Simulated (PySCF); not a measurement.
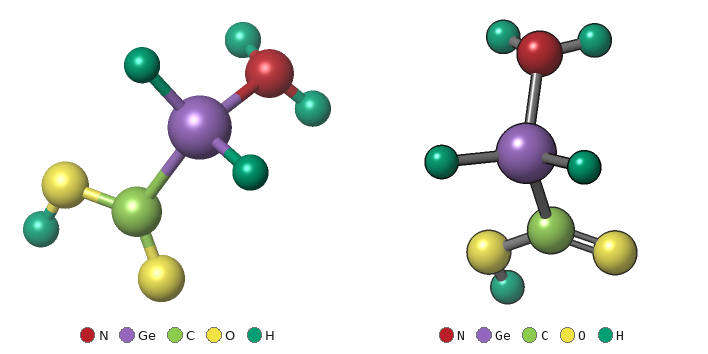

Both panels show the same species.

Computed geometry: PBE0-D3(BJ)/def2-SVP optimisation. No frequency run is at hand to confirm it as a minimum.

> Count the atoms of each element.

CH5GeNO2, 10 atoms: 1 carbon, 5 hydrogen, 1 germanium, 1 nitrogen and 2 oxygen.

> Which point group does it belong to?

C1.

The PBE0-D3(BJ)/def2-SVP geometry optimisation behind this (10 atoms in its input) needed 52 s of wall time on one thread (processor not recorded).
